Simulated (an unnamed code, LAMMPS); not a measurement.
# Glassy 32SiO2-46B2O3-11MgO-11CaO (mol %) (137 atoms) in motion, part 3 of 3

How do the atoms of glassy 32SiO2-46B2O3-11MgO-11CaO (mol %) (137 atoms) move, and what local order do they keep?

unnamed code; Kohn-Sham DFT, PBE, PAW (set soft_2), plane waves.

The cell: 12 Si, 34 B, 4 Mg, 4 Ca and 83 O. The quench rate of 100 K/ps is many orders above laboratory rates. The network of bonds at the start is that of the classical potential that made the cell. The Brillouin zone is sampled at Γ only, in a cell whose shortest periodic width is 11 Å.

So far, density (g/cm³): step 5 (structure statistics late in the run) 2.52.

## Step 6: Single point at the last frame

The last frame is solved again with fuller output, to read the electronic structure of a thermally displaced geometry.

Contents of input.yaml:

```yaml
crystal:
  lattice:
    - [11.46311, 0.0, 0.0]
    - [0.0, 11.46311, 0.0]
    - [0.0, 0.0, 11.46311]
  atoms:
    - { symbol: Si, position: [0.15126, 0.57398, 0.83057] }
    - { symbol: Si, position: [0.14761, 0.02908, 0.16592] }
    - { symbol: Si, position: [0.52194, 0.42316, 0.70721] }
    - { symbol: Si, position: [0.05553, 0.99766, 0.62036] }
    - { symbol: Si, position: [0.38964, 0.94577, 0.42527] }
    - { symbol: Si, position: [0.21917, 0.81758, 0.75229] }
    - { symbol: Si, position: [0.0471, 0.69432, 0.16029] }
    - { symbol: Si, position: [0.87164, 0.19978, 0.85743] }
    - { symbol: Si, position: [0.62888, 0.45064, 0.33414] }
    - { symbol: Si, position: [0.24676, 0.23109, 0.95269] }
    - { symbol: Si, position: [0.59673, 0.85711, 0.26868] }
    - { symbol: Si, position: [0.05249, 0.31573, 0.13671] }
    - { symbol: B, position: [0.59211, 0.7149, 0.52503] }
    - { symbol: B, position: [0.77376, 0.36267, 0.51257] }
    - { symbol: B, position: [0.4416, 0.05832, 0.64224] }
    - { symbol: B, position: [0.30507, 0.4047, 0.80247] }
    - { symbol: B, position: [0.47301, 0.28359, 0.03984] }
    - { symbol: B, position: [0.74835, 0.36831, 0.7383] }
    - { symbol: B, position: [0.95922, 0.78973, 0.35225] }
    - { symbol: B, position: [0.67594, 0.12599, 0.50721] }
    - { symbol: B, position: [0.6167, 0.89261, 0.66344] }
    - { symbol: B, position: [0.1677, 0.53937, 0.49808] }
    - { symbol: B, position: [0.29175, 0.02128, 0.84181] }
    - { symbol: B, position: [0.92005, 0.11698, 0.10095] }
    - { symbol: B, position: [0.57123, 0.60969, 0.83147] }
    - { symbol: B, position: [0.7475, 0.63295, 0.97583] }
    - { symbol: B, position: [0.43894, 0.50394, 0.09422] }
    - { symbol: B, position: [0.34465, 0.11591, 0.23384] }
    - { symbol: B, position: [0.02527, 0.99925, 0.3858] }
    - { symbol: B, position: [0.27662, 0.74443, 0.51789] }
    - { symbol: B, position: [0.50283, 0.25286, 0.54712] }
    - { symbol: B, position: [0.53815, 0.9084, 0.03591] }
    [... 99 atom lines left out ...]
    - { symbol: O, position: [0.68873, 0.67135, 0.48009] }
    - { symbol: O, position: [0.08972, 0.14011, 0.62631] }
    - { symbol: O, position: [0.14554, 0.71422, 0.81564] }
    - { symbol: O, position: [0.0293, 0.05064, 0.07883] }
    - { symbol: O, position: [0.22996, 0.31954, 0.84405] }
    - { symbol: O, position: [0.12918, 0.2772, 0.02794] }
kpoints:
  mp_grid: { grid: [1, 1, 1] }
hamiltonian:
  xc: pbe
scf:
  occupations: { method: fixed }
output:
  forces: true
  stress: true
  populations: true
  dos:
    method: { smearing: { sigma: 0.15 } }
    de: 0.1
    projected: { site_lists: { B: [B], Ca: [Ca], Mg: [Mg], O: [O], Si: [Si] } }
  eigenvalues: true
  write_density: true
  write_potential: true
  volumetric_format: npy
  elf: true
```

The run is started by

```
> dft run input.yaml --threads 4 --pin off --max-ram 8192MiB --backend cpu --events-out ev --progress --plain --runs-dir out
```

Numbers of over 12 decimals in the logs are rounded to 6 here.

The program printed:

```text
[...]
Crystal: 137 atoms, lattice volume = 1506.286 Å³
Basis set: ecut = 420 eV, 29423 PW (Γ), exchange–correlation on 160×160×160 points (8 copies of the dense FFT grid, shifted against one another)
Bands: 501, of which v1, the nominal top of the filled ones, is band 364 counted from 1 (363 counted from 0)
Symmetry: 1 space group operations
[...]
k-points: 1
[...]
SCF iter   1: F=—  HF=-75115.800497 eV  |F-HF|=—  |Δ(HF+E_count)|=         —  Δρ=3.56e-3  dr2=2.55e-1  ethr=1.77e-3  ⟨swp⟩=6.0  Hψ=1806  notcnv=0  defer=135
[...]
SCF iter   9: F=-75115.776002 eV  HF=-75115.776002 eV  |F-HF|=6.79e-8  |Δ(HF+E_count)|=   5.55e-8  Δρ=2.36e-6  dr2=8.57e-8  ethr=1.37e-11  ⟨swp⟩=23.0  Hψ=5697  notcnv=0
SCF 1 converged in 9 iterations: F = -75115.776002 eV  dr2 = 8.57e-8
[...]
SCF converged after 9 iterations
Free energy (F): -75115.776002 eV
[...]
Internal energy: -75115.776002 eV  (E = F + TS)
E sigma→0 (E₀):  -75115.776002 eV
Fermi energy:    4.309167 eV
[...]
--- Forces (eV/Å), atoms counted from 1 ---
  atom   1  Si    -1.65195999    -1.80691392    -0.07961730
  atom   2  Si    -0.78833316    -1.10046872    -1.01980770
  atom   3  Si    -0.62516960    -0.85565515    -0.77420831
  atom   4  Si    -0.74098991     1.73224246     1.21683027
  atom   5  Si    -1.15842110     0.07232226    -0.70448424
  atom   6  Si     1.58319716     1.49474569     0.03459597
  atom   7  Si     0.46038708     1.45078393    -0.19111090
  atom   8  Si     0.77022020    -1.44422862    -0.54045331
  atom   9  Si    -1.93679418    -0.92914031     0.39484708
  atom  10  Si    -3.15109735     0.44727338     0.66190142
  atom  11  Si     0.95082672     1.02218554    -1.26223401
  atom  12  Si    -1.34159751    -0.06452225     0.03049190
  atom  13  B     -2.33474917    -0.99980965    -0.13596043
  atom  14  B      0.10608461     0.15167272    -0.75763524
[...]
atom 136  O      0.71874729     0.77040535    -1.28786670
  atom 137  O      1.65132615    -0.88287035    -0.59454021
  max |Σ_I F_I| component: 1.45e-4 eV/Å
--- Stress (GPa, compression-positive) ---
        0.618369      -0.245135       0.877425
       -0.245133       0.025531       0.995469
        0.877420       0.995467       1.263300
  P = ⅓ Tr σ = 0.6357 GPa (6.357 kbar)
--- Band table (eV) ---
[...]
--- Löwdin populations: 137 sites ---
  site symbol       q [e]
     0     Si      2.2320
     1     Si      2.3307
     2     Si      2.2445
[...]
136      O      6.7696
  spilling = 0.010349 (of n_electrons = 728.000000)
```

Run time: 29 s. Hardware: 4 threads of Intel Xeon Platinum 8559C (Emerald Rapids), shared host; peak memory 2.4 GiB.

Read from the output:

| Property | Result |
| --- | --- |
| free energy | -75115.7760 eV |
| free energy per atom | -548.2903 eV/atom |
| SCF cycles | 9 |
| pressure | 0.6357 GPa |
| r.m.s. force component | 0.9379 eV/Å |
| longest force | 3.824 eV/Å |
| Fermi energy | 4.309 eV |
| gap (highest filled to lowest empty level) | 4.064 eV |
| spilling of the projection | 0.01035 |

Length of the force by element:

```tsv
element	coordination	atoms	mean length of the force (eV/Å)	spread	least	most
B	all	34	1.77	0.886	0.305	3.82
Ca	all	4	0.700	0.401	0.267	1.15
Mg	all	4	0.691	0.310	0.360	1.20
O	all	83	1.34	0.560	0.360	3.09
Si	all	12	1.93	0.544	1.31	3.25
```

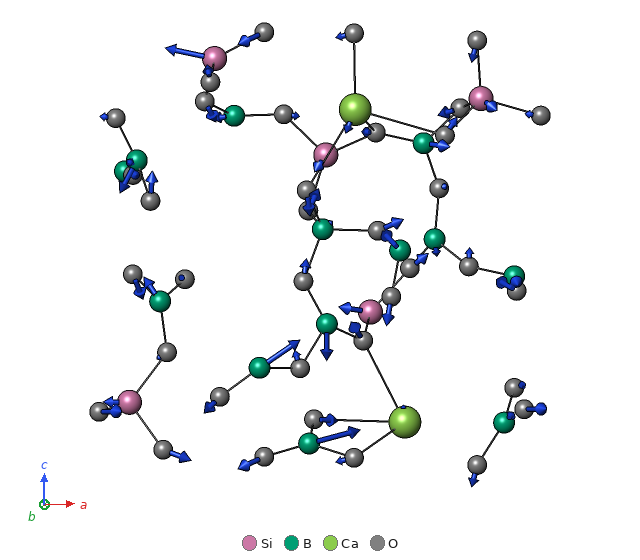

Forces as arrows; the longest in the cell is 3.82 eV/Å. Drawn is a slice 4 Å thick, seen along the normal of the ac plane. Bonds to atoms that aren't drawn are left out.

Löwdin charges by element (they lack the spilled electrons, 0.055 e an atom on average):

```tsv
element	coordination	atoms	mean charge (e)	spread	least	most
B	all	34	0.616	0.0456	0.485	0.693
Ca	all	4	1.79	0.01	1.78	1.80
Mg	all	4	1.67	0.014	1.66	1.69
O	all	83	-0.579	0.140	-1.02	-0.328
Si	all	12	1.73	0.0332	1.67	1.79
```

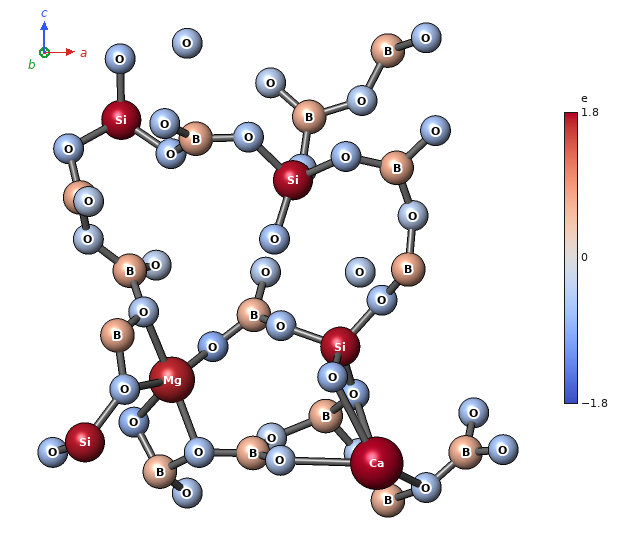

Atoms coloured by Löwdin charge. Drawn is a slice 4 Å thick, seen along the normal of the ac plane. Bonds to atoms that aren't drawn are left out.

States in the cell by windows of 1 eV, zero at the Fermi level; the larger projections on atomic orbitals stand beside the total:

```tsv
from (eV)	to (eV)	total	O p	B p	O s
-18	-17	19.8	0.4	3.3	14.4
-17	-16	2.2	0.1	0.4	1.5
-16	-12	0.0	0.0	0.0	0.0
-12	-11	0.9	0.7	0.1	0.0
-11	-10	12.6	8.7	0.6	0.3
-10	-9	24.9	17.4	2.0	0.7
-9	-8	31.1	21.5	4.4	0.8
-8	-7	38.5	27.3	5.7	0.7
-7	-6	38.6	27.4	7.2	0.7
-6	-5	45.6	34.1	7.1	1.8
-5	-4	54.6	44.3	4.9	2.4
-4	-3	68.9	60.5	3.3	2.2
-3	-2	90.3	83.9	2.2	1.6
-2	-1	72.3	68.8	1.1	0.7
-1	0	18.6	17.8	0.3	0.2
0	1	1.0	1.0	0.0	0.0
1	3	0.0	0.0	0.0	0.0
3	4	0.7	0.0	0.0	0.2
4	5	8.8	1.0	3.9	0.7
```

With fixed occupations the program's Fermi level is the highest filled level; weight inside the gap is the broadening of levels at its edges.

Between -26 and -18 eV lie 168 more states.

The stored curve holds about 688 of the 728 electrons; the rest, give or take the few that broadening carries across the Fermi level, lie in deeper levels below its range.

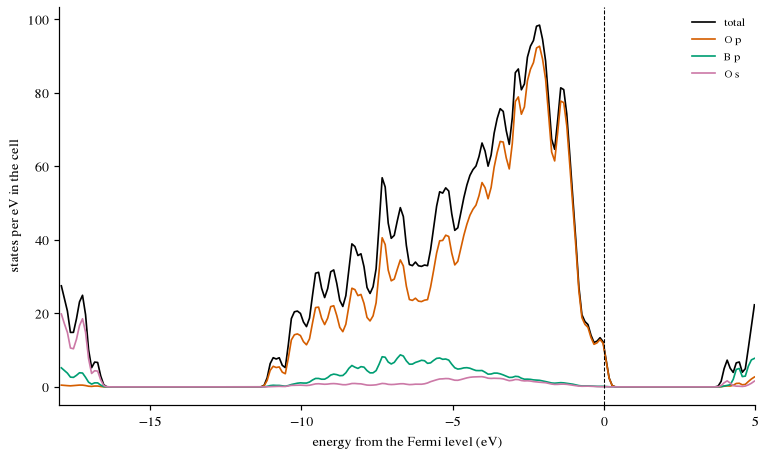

Total and projected density of states, with the broadening of the input.

The levels nearest the highest filled one (over half full), pooled over k-points and spins:

```tsv
level less the highest filled one (eV)	occupation
-0.690	2
-0.564	2
-0.475	2
-0.291	2
-0.129	2
0	2
4.06	0
4.42	0
4.79	0
4.92	0
5.02	0
5.10	0
```

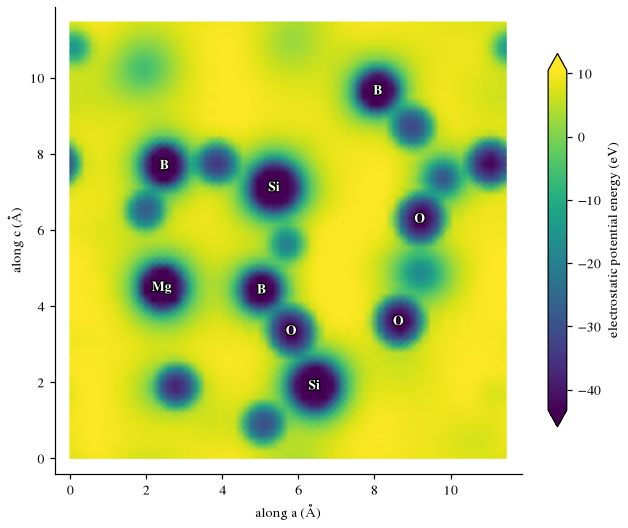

Electrostatic potential energy in the ac plane at fractional y = 0.013, with atoms of Si and B and Mg and O within 0.2 Å of it. With pseudopotentials it is smooth inside the atoms' cores, unlike the true potential. The map starts off the cell's origin, so that atoms lie inside it.

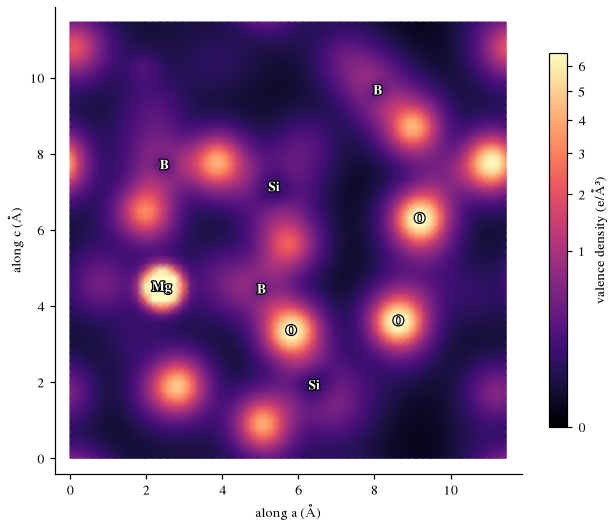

Valence density in the ac plane at fractional y = 0.013, with atoms of Si and B and Mg and O within 0.2 Å of it. It is the smooth field of the valence electrons, not physical close to the nuclei. The map starts off the cell's origin, so that atoms lie inside it. The colour scale is stretched toward low values.

Mean Löwdin charges: B +0.62, Ca +1.79, Mg +1.67, O -0.58, Si +1.73 e (they miss 1.0 % of the electrons, so they add up to more than the cell's charge). The largest share in the top eV of filled states is O p (97 % of the projected weight), and in the lowest eV of empty states B p (49 % of the projected weight).

The surroundings of B17, which bears the longest force, nearest first, numbered as they follow in the input and with coordinates relative to it.

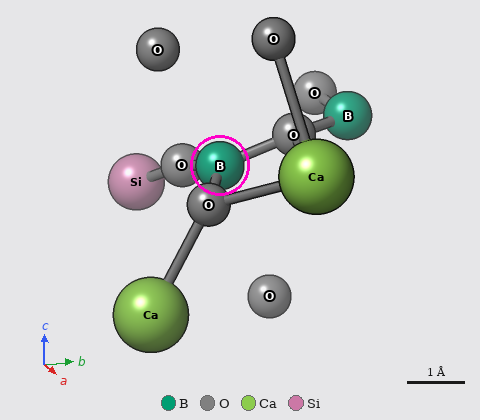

The atoms of the table, within 3.1 Å (arrows a, b, c point along x, y, z); some may hide others; the central atom is ringed.

```tsv
atom	x	y	z	distance (Å)	bonds	Löwdin charge (e)	Fx	Fy	Fz (eV/Å)
B17	0.00	0.00	0.00	0.00	3	0.58	3.54	1.21	0.80
O115	-1.23	-0.25	-0.33	1.30	2	-0.56	-1.77	-1.45	-0.64
O71	1.17	-0.62	-0.34	1.37	3	-0.81	-0.86	0.04	-0.20
O85	0.22	1.30	0.54	1.42	3	-0.46	1.52	0.97	-0.18
O113	-0.32	-1.11	2.13	2.43	2	-0.41	-0.25	0.13	0.84
B27	-0.39	2.53	0.62	2.63	3	0.60	-0.70	-2.98	0.39
Ca52	2.64	0.84	0.49	2.82	5	1.80	-0.03	-0.01	0.33
Si10	-2.59	-0.60	-1.00	2.84	4	1.79	-3.15	0.45	0.66
O95	-0.60	1.23	-2.68	3.00	2	-0.58	0.67	-0.23	-0.07
Ca53	1.13	-1.64	-2.31	3.05	7	1.78	-0.41	-0.25	-0.94
O130	-1.77	2.41	0.65	3.06	3	-0.55	-1.90	-0.04	-0.91
O70	1.49	0.39	2.73	3.14	3	-0.67	-0.86	-1.45	1.30
```

The column of bonds counts only the pairs O-B within 1.83 Å, O-Si within 2.12 Å, O-Ca within 2.88 Å, O-Mg within 2.75 Å; other neighbours, such as metal atoms beside each other in a compound, aren't counted, and periodic images can show an atom twice.

## Step 7: What came out

| Property | Result |
| --- | --- |
| mean temperature, second half | 498.1 K |
| temperature swing, second half | 27.14 K |
| mean pressure, second half | 2.85 GPa |
| slope of the conserved energy against time, by least squares | -0.4078 meV/atom/ps |
| free energy per atom | -548.2903 eV/atom |
| pressure | 0.6357 GPa |
| r.m.s. force component | 0.9379 eV/Å |
| gap (highest filled to lowest empty level) | 4.064 eV |
| wall time of the 3 DFT runs | 25 min |

**Reading.** Over the second half of 158 fs the temperature averages 498 K, falling from about 517 to 469 K (means over the first and last quarter of that half). The conserved energy stays within 0.20 meV/atom, peak to peak. The mean temperature of 498 K lies well off the 400 K of the input, so the thermostat hasn't yet brought the run to equilibrium. The run spans 0.16 ps, too short for its means to be equilibrium values. 92 % of the oxygens bridge two formers (Si and B) and 8 % are non-bridging. Between filled and empty levels lie 4.06 eV (at Γ alone); a semilocal functional tends to put such gaps too low. In a disordered cell it changes from sample to sample, and tail or defect levels can set it.

What to keep in mind: The pressure of a single frame lacks the kinetic term, about 0.63 GPa here.

[Logs are printed without paths, hosts, clocks, repeated set-up lines and the standing remarks that a program may print on its own settings, such as how far it seeks lower states.]

[Hosts, paths, dates, database ids (printed as entryN), source tags and the programs' standing remarks are cut or masked in the printed files.]
